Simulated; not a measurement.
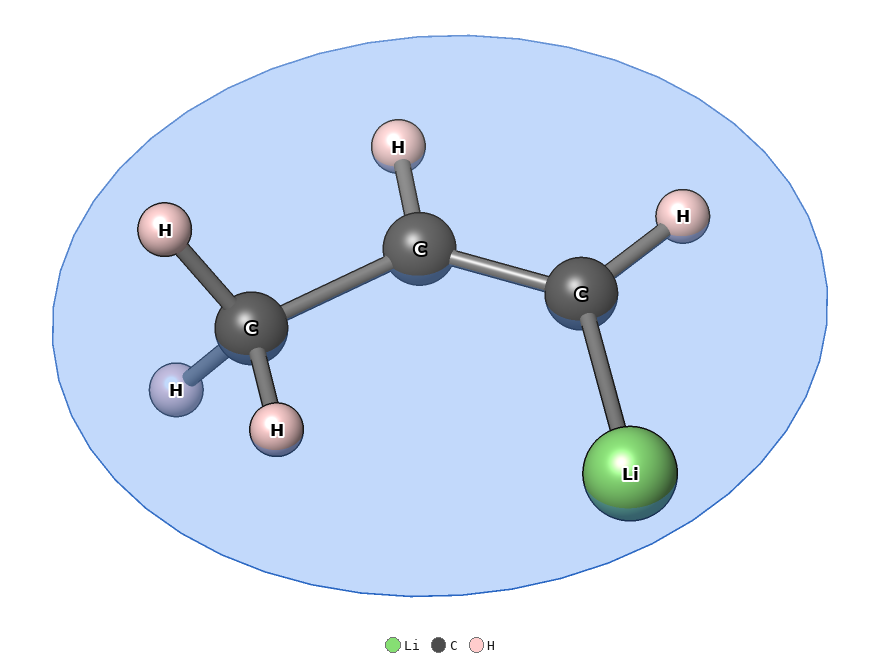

All proper rotation axes (lines) and mirror planes (discs) of the structure are drawn in. Atoms fade into the background with distance from the viewer. Computed geometry: PBE0-D4/def2-TZVP optimisation. No frequency run is at hand to confirm it as a minimum.

Name the symmetry elements and the point group.

Answer. It has 1 mirror plane. Point group Cs. The group has 2 operations. The geometry is achiral, and symmetry allows a dipole moment.

The PBE0-D4/def2-TZVP run behind this (9 atoms in its input) took 25 s (wall time) on 2 threads of Intel Xeon Platinum 8259CL. The host was shared, so the time is rough. The program was a development build.
